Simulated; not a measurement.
The americium ion Am⁵⁹⁺ in the configuration [Kr]. The calculation used the in-house radial solver at this level: non-relativistic Kohn-Sham, PBE, spin-polarised, spherical densities, point nucleus.

Wanted: the radial probability densities P² of 3p and 4s, each times its occupation.

3p: outer maximum at 0.143 bohr, ⟨r⟩ = 0.153 bohr, 1 node, eigenvalue −7700 eV; 4s: outer maximum at 0.311 bohr, ⟨r⟩ = 0.312 bohr, 3 nodes, eigenvalue −3963 eV.

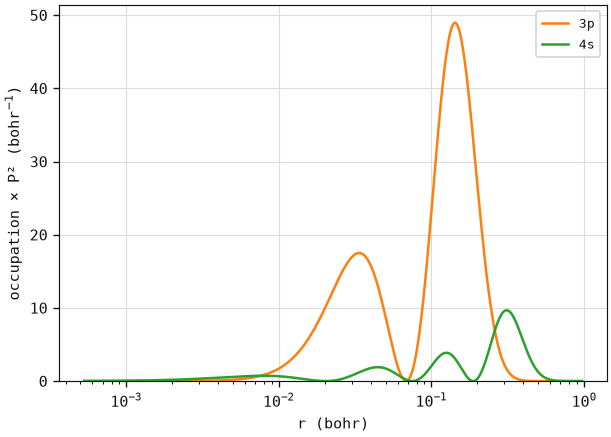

Time and hardware: the run behind this took 0.14 s of wall time on one thread (processor not recorded).
